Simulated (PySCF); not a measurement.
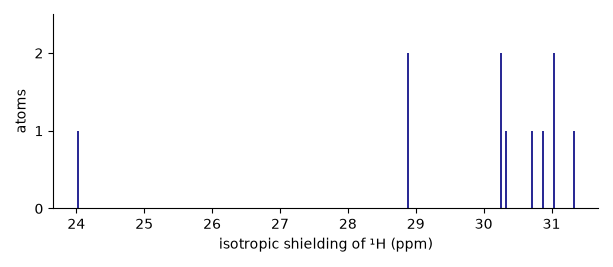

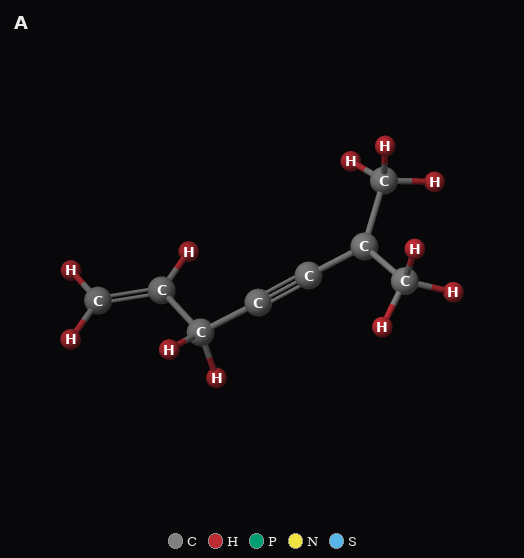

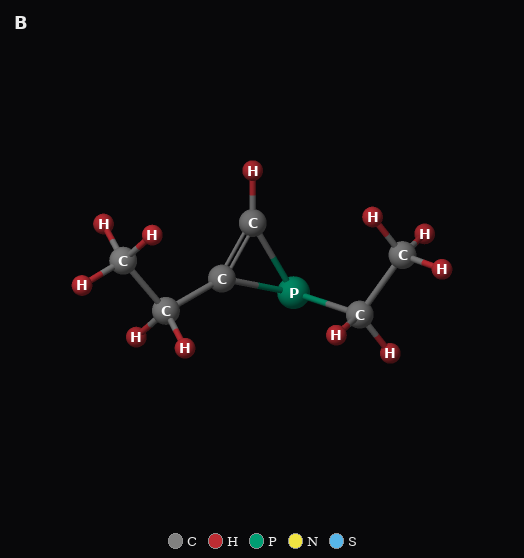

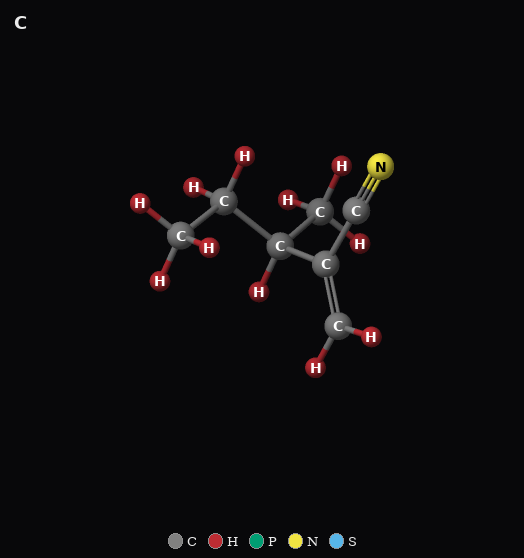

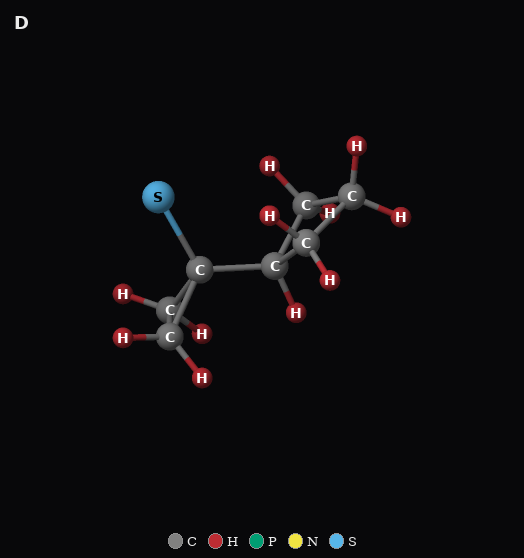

The sticks are computed shieldings of one of the molecules, for one fixed geometry (GFN2-xTB) with near-equal lines merged to their mean. Low shielding means a high chemical shift. Method: GIAO PBE0/pcSseg-1 NMR shielding, non-relativistic, gas phase (PySCF 2.14.0).

Which molecule gives this pattern?

B, `CCC1=CP1CC`. Its 11 H atoms give lines at 24.02, 28.88 (2 atoms), 30.26 (2 atoms), 30.33, 30.71, 30.88, 31.04 (2 atoms), 31.32 ppm.

The geometry is semi-empirical. Around P such bond lengths and angles can be off by a tenth of an ångström or more and by several degrees, and values that hang on the shape move with them.

Cost: 4 timed runs behind this (PBE0/pcSseg-1 NMR shielding; inputs of 18 to 19 atoms) needed 25 to 40 s of wall time each, on one thread of Intel Xeon Platinum 8488C. The hosts were shared with other jobs.
